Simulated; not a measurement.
System: Tl$_{2}$BiN$_{3}$.

```
CELL_PARAMETERS angstrom
3.50758 0.00000 0.00000
-1.75379 3.03765 0.00000
0.00000 0.00000 8.53070
ATOMIC_POSITIONS crystal
Tl 0.33333 0.66667 0.83840
Tl 0.66667 0.33333 0.16160
Bi 0.00000 0.00000 0.50000
N 0.33333 0.66667 0.33169
N 0.66667 0.33333 0.66831
N 0.00000 0.00000 0.00000
```

Space group P-3m1; a cell that goes back to a database of computed crystals (as listed there, or changed since), not necessarily the ambient phase; started from the Sn2GeTe3-164 prototype, which need not be the ambient phase.

Computed with DFT, r2SCAN+rVV10, plane waves, PAW.

What will maps of the valence pseudo-density and electron localisation function show?

Answer. Tl–N (2.45 Å): ρ at the midpoint is about 0.39 e/Å³; the ELF peaks at about 0.80 in the valence shell of N, 0.6 Å from its nucleus, and drops to about 0.20 between the two atoms; no shared electron pair shows on this line.
Bi–N (2.48 Å): the density is about 0.4 e/Å³ at the midpoint; the ELF peaks at about 0.80 in the valence shell of N, 0.7 Å from its nucleus, and drops to about 0.25 between the two atoms.
Tl–N (2.49 Å): ρ at the midpoint is about 0.36 e/Å³; the ELF peaks at about 0.85 in the valence shell of N, 0.7 Å from its nucleus, and drops to about 0.20 between the two atoms; no localised pair shows between them.

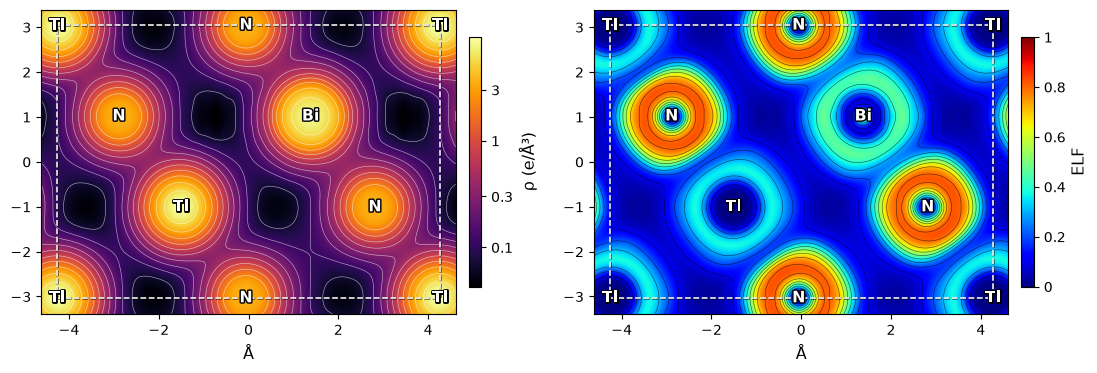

Computed valence pseudo-density and electron localisation function on the (110) plane of the conventional cell, in this order. 

The r2SCAN+rVV10 relaxation behind this (6 atoms in its input) needed 1.8 min of wall time on 2 threads of Arm Neoverse V1, with a peak memory of 0.84 GiB. The command was `dft run input.yaml --threads 2 --pin off --max-ram 2211MiB --backend cpu --events-out ev --progress --plain --runs-dir out`. The host was shared, and the program was a development build.
